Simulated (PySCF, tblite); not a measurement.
# C6H13ClGeO: geometry, infrared bands and NMR shifts

Aim: predict the infrared bands and NMR shifts of C6H13ClGeO (`CO[C@@H]1CC[C@@H](Cl)[GeH2][CH2]1`).

Programs: tblite 0.8.0 and PySCF 2.14.0, with density-fitted response routines of our own. Each step states its level of theory. These are calculated values for one molecule in the gas phase, unless marked as measured. Atoms are numbered from 0 throughout.

## (1) The starting structure

22 atoms, charge 0, multiplicity 1; geometry from: force field or distance geometry start.

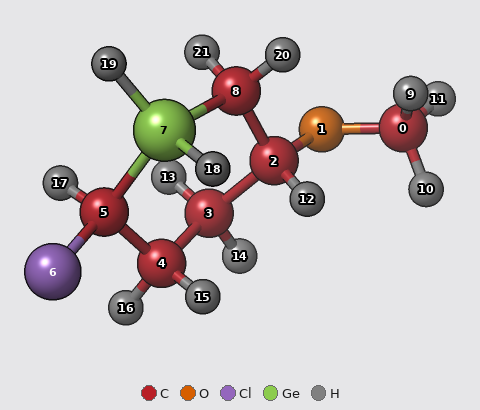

The starting geometry (carbon red, oxygen orange, chlorine purple, germanium green, hydrogen grey), atoms numbered.

## (2) Geometry optimisation with GFN2-xTB

What the job is given:

```
{"job": {"kind": "relax", "xc": "GFN2-xTB", "basis": "xTB"}, "charge": 0, "multiplicity": 1}
C      2.978900    -0.974900     0.110700
O      1.856300    -1.051600    -0.766600
C      0.747000    -0.389700    -0.204400
C     -0.521100    -1.215800    -0.538400
C     -1.781400    -0.746400     0.226100
C     -2.314000     0.591600    -0.312700
Cl    -3.734100     1.110800     0.620800
Ge    -0.920000     1.950800    -0.162200
C      0.656400     1.018200    -0.819800
H      3.220600     0.083800     0.351500
H      2.778400    -1.545300     1.045200
H      3.844900    -1.429900    -0.388700
H      0.792100    -0.287500     0.915100
H     -0.703700    -1.233400    -1.629000
H     -0.328300    -2.265400    -0.220500
H     -1.568200    -0.665300     1.319500
H     -2.574500    -1.507600     0.094600
H     -2.600000     0.481500    -1.377100
H     -0.723300     2.333200     1.327000
H     -1.252300     3.184700    -1.032800
H      1.544800     1.623000    -0.545400
H      0.591100     0.954700    -1.926700
```

Run with:

```bash
> OMP_NUM_THREADS=1 python probes_run.py task.json out
```

The driver reads the jobs from task.json and runs them one after another.

Log:

```text
step      E/eV     max force
  0    -816.34191    1.420
  1    -816.45035    0.617
  2    -816.50997    0.425
  3    -816.52419    0.310
  4    -816.53774    0.190
  5    -816.54372    0.228
  6    -816.55200    0.248
  7    -816.55844    0.201
  8    -816.56370    0.153
  9    -816.56627    0.101
 10    -816.56771    0.091
 11    -816.56899    0.074
 12    -816.57026    0.072
 13    -816.57124    0.068
 14    -816.57199    0.065
 15    -816.57266    0.066
 16    -816.57332    0.057
 17    -816.57387    0.052
 18    -816.57431    0.053
 19    -816.57473    0.055
 20    -816.57525    0.059
 21    -816.57583    0.059
 22    -816.57634    0.045
 23    -816.57669    0.038
 24    -816.57696    0.038
 25    -816.57722    0.037
 26    -816.57757    0.041
 27    -816.57800    0.043
 28    -816.57845    0.049
 29    -816.57886    0.043
 30    -816.57921    0.041
 31    -816.57956    0.041
 32    -816.57992    0.041
 33    -816.58032    0.045
 34    -816.58081    0.042
 35    -816.58147    0.054
 36    -816.58238    0.065
 37    -816.58354    0.075
 38    -816.58480    0.089
 39    -816.58596    0.084
 40    -816.58699    0.071
 41    -816.58780    0.064
 42    -816.58847    0.071
 43    -816.58857    0.103
 44    -816.58946    0.070
 45    -816.58992    0.043
 46    -816.59066    0.041
 47    -816.59100    0.046
 48    -816.59145    0.040
 49    -816.59181    0.041
 50    -816.59212    0.038
 51    -816.59235    0.038
 52    -816.59254    0.031
 53    -816.59275    0.023
 54    -816.59287    0.023
 55    -816.59305    0.024
 56    -816.59317    0.023
 57    -816.59329    0.025
 58    -816.59343    0.029
 59    -816.59360    0.029
 60    -816.59377    0.026
 61    -816.59392    0.024
 62    -816.59406    0.025
 63    -816.59422    0.027
 64    -816.59439    0.027
 65    -816.59455    0.024
 66    -816.59470    0.019
 67    -816.59479    0.018
 68    -816.59489    0.018
 69    -816.59500    0.022
 70    -816.59510    0.021
 71    -816.59517    0.017
 72    -816.59524    0.014
 73    -816.59531    0.016
 74    -816.59539    0.017
 75    -816.59547    0.016
 76    -816.59555    0.016
 77    -816.59563    0.019
 78    -816.59570    0.017
 79    -816.59576    0.019
 80    -816.59581    0.018
 81    -816.59587    0.016
 82    -816.59593    0.020
 83    -816.59602    0.018
 84    -816.59612    0.022
 85    -816.59620    0.020
 86    -816.59627    0.019
 87    -816.59635    0.020
 88    -816.59645    0.023
 89    -816.59656    0.023
 90    -816.59664    0.018
 91    -816.59672    0.018
 92    -816.59678    0.017
 93    -816.59682    0.014
 94    -816.59685    0.011
 95    -816.59688    0.011
 96    -816.59689    0.011
 97    -816.59691    0.007
```

The steps of the relaxation: (not every step is listed)

| step | energy from step 0 (eV) | largest force (eV/Å) |
| --- | --- | --- |
| 0 | 0.0000 | 1.4198 |
| 1 | -0.1084 | 0.6167 |
| 2 | -0.1681 | 0.4247 |
| 3 | -0.1823 | 0.3096 |
| 4 | -0.1958 | 0.1896 |
| 5 | -0.2018 | 0.2283 |
| 6 | -0.2101 | 0.2476 |
| 7 | -0.2165 | 0.2009 |
| 8 | -0.2218 | 0.1532 |
| 16 | -0.2314 | 0.0566 |
| 24 | -0.2351 | 0.0381 |
| 32 | -0.2380 | 0.0412 |
| 40 | -0.2451 | 0.0706 |
| 48 | -0.2495 | 0.0399 |
| 56 | -0.2513 | 0.0229 |
| 64 | -0.2525 | 0.0272 |
| 72 | -0.2533 | 0.0143 |
| 80 | -0.2539 | 0.0184 |
| 88 | -0.2545 | 0.0231 |
| 92 | -0.2549 | 0.0169 |
| 93 | -0.2549 | 0.0136 |
| 94 | -0.2549 | 0.0110 |
| 95 | -0.2550 | 0.0115 |
| 96 | -0.2550 | 0.0108 |
| 97 | -0.2550 | 0.0073 |

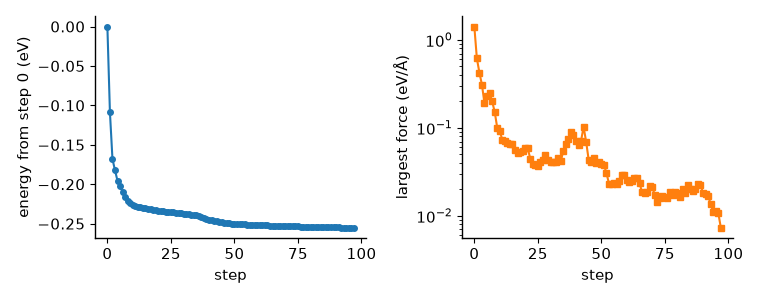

Energy and force, step by step.

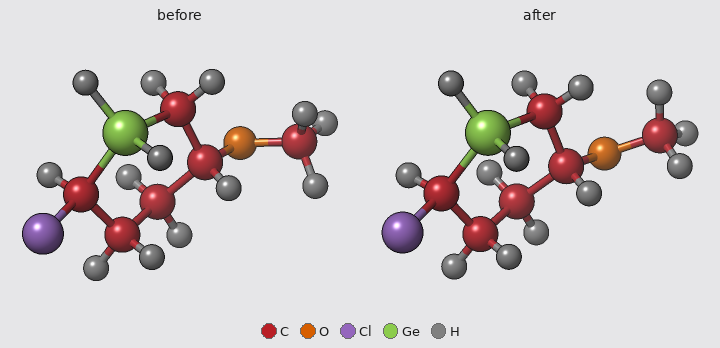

Before and after, at one scale.

Close pairs (by a distance rule), those that changed most:

| bond | before (Å) | after (Å) | change (Å) |
| --- | --- | --- | --- |
| Ge7–H18 | 1.550 | 1.502 | -0.048 |
| Ge7–H19 | 1.546 | 1.503 | -0.043 |
| Ge7–C8 | 1.946 | 1.976 | +0.030 |
| C5–Ge7 | 1.953 | 1.981 | +0.028 |
| C0–O1 | 1.427 | 1.403 | -0.024 |
| C4–H15 | 1.117 | 1.093 | -0.024 |
| C3–H14 | 1.114 | 1.091 | -0.022 |
| C2–H12 | 1.125 | 1.105 | -0.020 |

The final coordinates are the input of the step that follows.

## (3) Vibrational analysis with GFN2-xTB

What the job is given:

```
{"job": {"kind": "ir", "xc": "GFN2-xTB", "basis": "xTB"}, "charge": 0, "multiplicity": 1}
C      3.025034    -0.896128     0.028993
O      1.792849    -1.219591    -0.559059
C      0.689391    -0.442669    -0.121184
C     -0.566212    -1.211372    -0.547277
C     -1.839860    -0.767644     0.171077
C     -2.322526     0.579381    -0.338276
Cl    -3.758268     1.106425     0.586118
Ge    -0.902608     1.944270    -0.125675
C      0.722101     0.975391    -0.695699
H      3.392862     0.085681    -0.289920
H      2.958162    -0.909967     1.124431
H      3.728045    -1.659511    -0.299391
H      0.713706    -0.384325     0.982357
H     -0.690151    -1.112845    -1.627540
H     -0.383078    -2.265326    -0.331726
H     -1.647046    -0.700699     1.245145
H     -2.619067    -1.519552     0.022231
H     -2.657414     0.488355    -1.372674
H     -0.840253     2.347430     1.319553
H     -1.192493     3.178132    -0.933879
H      1.623040     1.493003    -0.367209
H      0.763375     0.910946    -1.784289
```

Log:

```text
mode    cm-1     km/mol
  1      48.0      0.68
  2      75.2      3.61
  3      95.8      0.27
  4     139.0      2.06
  5     186.1      2.00
  6     202.5      1.10
  7     224.4      2.92
  8     261.6      4.89
  9     277.5      1.59
 10     285.6     10.56
 11     404.0     16.91
 12     424.0     20.86
 13     480.8     11.84
 14     485.0      1.31
 15     525.0     16.51
 16     600.5     71.54
 17     644.0     95.94
 18     684.6     80.30
 19     748.2     34.56
 20     773.0     86.98
 21     831.4    156.34
 22     863.9      7.55
 23     902.6     10.19
 24     971.6     25.27
 25     988.8     38.66
 26    1016.8      3.95
 27    1059.2      4.27
 28    1102.5    112.33
 29    1108.5     17.15
 30    1117.1      6.82
 31    1131.3      6.68
 32    1139.3      6.31
 33    1159.6     14.08
 34    1196.9     19.75
 35    1200.7      1.73
 36    1226.8      5.36
 37    1267.2      3.91
 38    1300.5      6.05
 39    1329.2     23.98
 40    1330.9      0.70
 41    1347.8      7.32
 42    1407.6      0.28
 43    1452.7      2.15
 44    1473.3      4.54
 45    1482.5      5.40
 46    1490.0      3.20
 47    1491.3      3.97
 48    1964.0    219.28
 49    2030.9    398.47
 50    2794.1     73.42
 51    2895.4     54.58
 52    2921.3     44.40
 53    2933.1      8.41
 54    2954.0     27.25
 55    2963.9     21.96
 56    2966.7     25.98
 57    2979.8     57.27
 58    2982.0     33.88
 59    2996.4     27.53
 60    3023.6     23.20
```

The strongest bands and the atoms that carry them (share of the mass-weighted mode):

| cm⁻¹ | km/mol | atoms |
| --- | --- | --- |
| 644 | 95.9 | H18 63 %, C5 16 % |
| 685 | 80.3 | C8 54 %, H19 10 % |
| 773 | 87.0 | C8 25 %, H20 24 %, H21 19 %, H18 10 % |
| 831 | 156.3 | H18 46 %, H19 42 % |
| 1102 | 112.3 | O1 51 %, C0 29 %, C2 11 % |
| 1964 | 219.3 | H19 63 %, H18 36 % |
| 2031 | 398.5 | H18 62 %, H19 36 % |
| 2794 | 73.4 | H12 93 % |

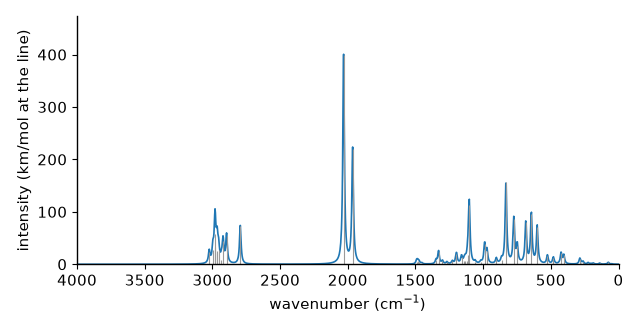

The infrared spectrum from these modes, unscaled. Lines are broadened to a width of 14 cm⁻¹ (Lorentzian).

## (4) Shielding tensors: PBE0/pcSseg-1

Settings changed since step 3:

```diff
@@ -1,2 +1,2 @@
-{"job": {"kind": "ir", "xc": "GFN2-xTB", "basis": "xTB"}, "charge": 0, "multiplicity": 1}
+{"job": {"kind": "nmr", "xc": "PBE0", "basis": "pcSseg-1"}, "charge": 0, "multiplicity": 1}
 C      3.025034    -0.896128     0.028993
```

With the program's defaults for keys left out, this is: GIAO PBE0/pcSseg-1 NMR shielding, non-relativistic, gas phase.

Log:

```text
coarse grid: 82128 points
cycle   1  E = -2847.7094985633  dE =  3.542e-01  |g| = 1.027e+00  |ddm| = 4.229e+00
cycle   2  E = -2847.6239575806  dE =  8.554e-02  |g| = 1.201e+00  |ddm| = 1.637e+00
cycle   3  E = -2847.8185512383  dE = -1.946e-01  |g| = 1.874e-01  |ddm| = 1.159e+00
cycle   4  E = -2847.8241940674  dE = -5.643e-03  |g| = 6.686e-02  |ddm| = 1.857e-01
cycle   5  E = -2847.8248063512  dE = -6.123e-04  |g| = 9.892e-03  |ddm| = 5.313e-02
cycle   6  E = -2847.8248254634  dE = -1.911e-05  |g| = 3.533e-03  |ddm| = 1.414e-02
cycle   7  E = -2847.8248282101  dE = -2.747e-06  |g| = 9.123e-04  |ddm| = 4.339e-03
final grid: 173080 points
cycle   8  E = -2847.8249291608  dE =  3.158e-08  |g| = 1.191e-03  |ddm| = 3.269e-03
cycle   9  E = -2847.8249287728  dE =  3.879e-07  |g| = 1.722e-03  |ddm| = 2.829e-03
cycle  10  E = -2847.8249295092  dE = -7.364e-07  |g| = 1.163e-04  |ddm| = 1.690e-03
cycle  11  E = -2847.8249295120  dE = -2.864e-09  |g| = 2.065e-05  |ddm| = 1.277e-04
cycle  12  E = -2847.8249295121  dE = -8.367e-11  |g| = 4.802e-06  |ddm| = 2.301e-05
converged SCF energy = -2847.8249295121

GIAO shielding tensors (ppm)
atom      isotropic    diamagn.    paramagn.     s11        s22        s33       span
  0 C      129.393     243.569    -114.177     93.154    111.650    183.374     90.220
  1 O      274.740     396.794    -122.054    230.806    261.055    332.357    101.551
  2 C      102.372     246.167    -143.794     73.113     84.429    149.575     76.462
  3 C      146.366     247.003    -100.638    129.832    146.085    163.180     33.347
  4 C      146.358     247.457    -101.100    127.579    145.049    166.446     38.867
  5 C      138.993     247.261    -108.268    107.618    132.988    176.373     68.754
  6 Cl     821.010    1144.992    -323.982    654.048    739.147   1069.835    415.786
  7 Ge    1456.410    2754.023   -1297.612   1364.720   1433.067   1571.444    206.724
  8 C      168.593     251.714     -83.121    152.260    165.342    188.177     35.917
  9 H       28.035      29.226      -1.190     23.371     26.435     34.300     10.928
 10 H       28.736      29.209      -0.473     25.062     25.944     35.201     10.139
 11 H       27.863      27.411       0.452     23.513     25.236     34.840     11.327
 12 H       28.584      33.359      -4.775     24.933     29.541     31.277      6.344
 13 H       30.483      32.113      -1.630     27.187     29.884     34.376      7.189
 14 H       29.661      31.453      -1.792     23.823     29.447     35.712     11.889
 15 H       29.934      30.521      -0.587     26.617     29.896     33.287      6.670
 16 H       29.268      29.577      -0.309     23.376     28.855     35.573     12.197
 17 H       28.354      29.863      -1.510     23.281     29.251     32.529      9.248
 18 H       27.849      28.791      -0.942     21.782     23.328     38.438     16.656
 19 H       27.467      28.815      -1.347     20.871     22.025     39.506     18.635
 20 H       29.942      31.856      -1.913     23.459     29.512     36.855     13.397
 21 H       31.001      31.639      -0.637     26.601     29.449     36.954     10.354
```

It took 1.8 min on 1 thread of Arm Neoverse N1, shared host; peak memory 1.1 GiB.

Shifts follow as δ = σ(reference) − σ, with reference shieldings (ppm) from runs at the same level and on the same kind of geometry: 1H TMS 31.72, 13C TMS 186.9, 17O H2O 336.1, 73Ge GeMe4 1331, 35Cl HCl 950. The references are single molecules in the gas phase, so shifts against H2O, NH3, PH3, H3PO4 or CFCl3 are not on the usual liquid scales and can be off by tens of ppm. Atoms listed in one row are averaged.

| atoms | environment | σ (ppm) | δ (ppm) |
| --- | --- | --- | --- |
| C2 | sp3 CH bonded to O | 102.4 | 84.6 |
| C0 | methyl carbon bonded to O | 129.4 | 57.5 |
| C5 | sp3 CH bonded to Cl and Ge | 139.0 | 47.9 |
| C4 | sp3 CH2 in a ring | 146.4 | 40.6 |
| C3 | sp3 CH2 in a ring | 146.4 | 40.6 |
| C8 | sp3 CH2 bonded to Ge | 168.6 | 18.3 |
| H19 | hydrogen on a germanium bonded to 2 C, in a 6-membered ring | 27.47 | 4.25 |
| H18 | hydrogen on a germanium bonded to 2 C, in a 6-membered ring | 27.85 | 3.87 |
| H9, H10, H11 | hydrogen on a methyl carbon bonded to O | 28.21 | 3.51 |
| H17 | hydrogen on an sp3 CH bonded to Cl and Ge | 28.35 | 3.36 |
| H12 | hydrogen on an sp3 CH bonded to O | 28.58 | 3.13 |
| H16 | hydrogen on an sp3 CH2 in a ring | 29.27 | 2.45 |
| H14 | hydrogen on an sp3 CH2 in a ring | 29.66 | 2.06 |
| H15 | hydrogen on an sp3 CH2 in a ring | 29.93 | 1.78 |
| H20 | hydrogen on an sp3 CH2 bonded to Ge | 29.94 | 1.77 |
| H13 | hydrogen on an sp3 CH2 in a ring | 30.48 | 1.23 |
| H21 | hydrogen on an sp3 CH2 bonded to Ge | 31.00 | 0.72 |
| O1 | ether oxygen | 274.7 | 61.3 |
| Cl6 | chlorine bonded to C | 821 | 129 |
| Ge7 | germanium bonded to 2 C, 2 H, in a 6-membered ring | 1456 | -125 |

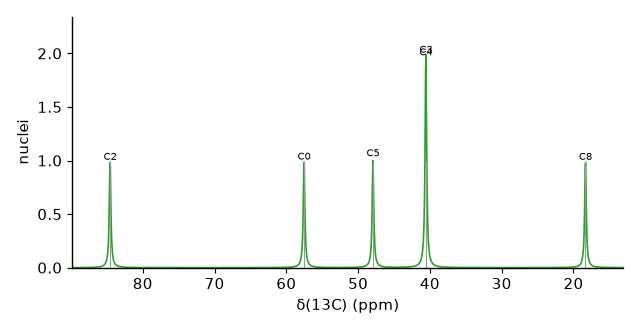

13C lines at the computed shifts, without couplings. Lines are broadened to a width of 0.26 ppm (Lorentzian).

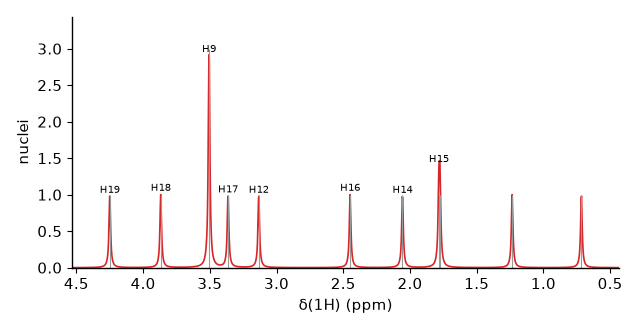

1H lines at the computed shifts, without couplings. Lines are broadened to a width of 0.01 ppm (Lorentzian).

Charges from the same density, by scheme (e):

| atoms | Mulliken | IAO | Hirshfeld | ESP fit |
| --- | --- | --- | --- | --- |
| C0 | -0.02 | -0.20 | -0.04 | -0.07 |
| O1 | -0.52 | -0.40 | -0.14 | -0.42 |
| C2 | 0.04 | 0.10 | 0.04 | 0.40 |
| C3 | -0.17 | -0.26 | -0.07 | -0.25 |
| C4 | -0.14 | -0.26 | -0.08 | 0.02 |
| C5 | -0.51 | -0.33 | -0.07 | -0.37 |
| Cl6 | -0.12 | -0.12 | -0.08 | -0.14 |
| Ge7 | 0.48 | 0.63 | 0.33 | 0.36 |
| C8 | -0.43 | -0.52 | -0.16 | -0.55 |

IAO charges:

C0 -0.20; O1 -0.40; C2 0.10; C3 -0.26; C4 -0.26; C5 -0.33; Cl6 -0.12; Ge7 0.63; C8 -0.52; H9 0.12; H10 0.12; H11 0.16; H12 0.10; H13 0.13; H14 0.16; H15 0.14; H16 0.15; H17 0.16; H18 -0.09; H19 -0.08; H20 0.14; H21 0.15

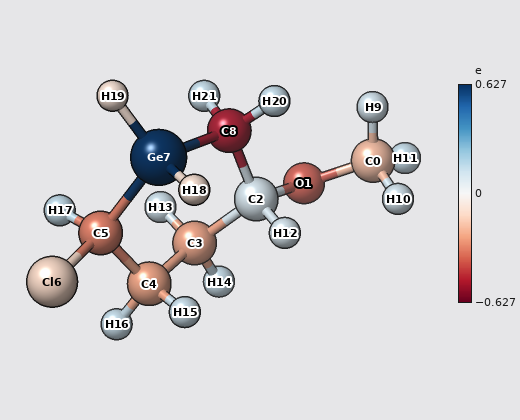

IAO charges, as colours on the atoms.

Mayer bond orders: C0–O1 0.94, O1–C2 0.90, C2–C3 1.00, C3–C4 1.03, C4–C5 0.95, C5–Cl6 0.97, C5–Ge7 0.82, Ge7–C8 0.93, C8–C2 0.99.

Ring of atoms C2, C3, C4, C5, Ge7, C8: NICS(0) -3.8, NICS(1) -2.8, NICS(1)zz 4.5 ppm (means of both faces).

## (5) What came out

| quantity | value |
| --- | --- |
| strongest single infrared mode (GFN2-xTB) | 2031 cm⁻¹, 398 km/mol |
| zero-point energy (GFN2-xTB) | 109.2 kcal/mol |
| 13C shifts against TMS (PBE0/pcSseg-1) | 84.6, 57.5, 47.9, 40.6, 40.6, 18.3 ppm |
| 1H shifts against TMS (PBE0/pcSseg-1, means over atoms taken as alike) | 4.25, 3.87, 3.51, 3.36, 3.13, 2.45, 2.06, 1.78, 1.77, 1.23, 0.72 ppm |
| 17O shifts against H2O (PBE0/pcSseg-1) | 61.3 ppm |
| 35Cl shifts against HCl (PBE0/pcSseg-1) | 129 ppm |
| 73Ge shifts against GeMe4 (PBE0/pcSseg-1) | -125 ppm |

What this shows: Relaxing lowered the energy by 0.255 eV in 97 steps; the close pair that moved most is Ge7–H18, from 1.550 to 1.502 Å. All 60 modes are real, so the xTB geometry is a minimum. The strongest single mode, at 2031 cm⁻¹, moves mainly H18 and H19. GFN2-xTB is a fitted tight-binding method: band positions and strengths are rough. Its intensities can rank the bands wrongly. At PBE0/pcSseg-1: The widest tensor belongs to Cl6: span 416 ppm, with a paramagnetic part of -324 ppm. Spin-orbit coupling is left out, which matters for shieldings and couplings at and beside the heavy atoms.
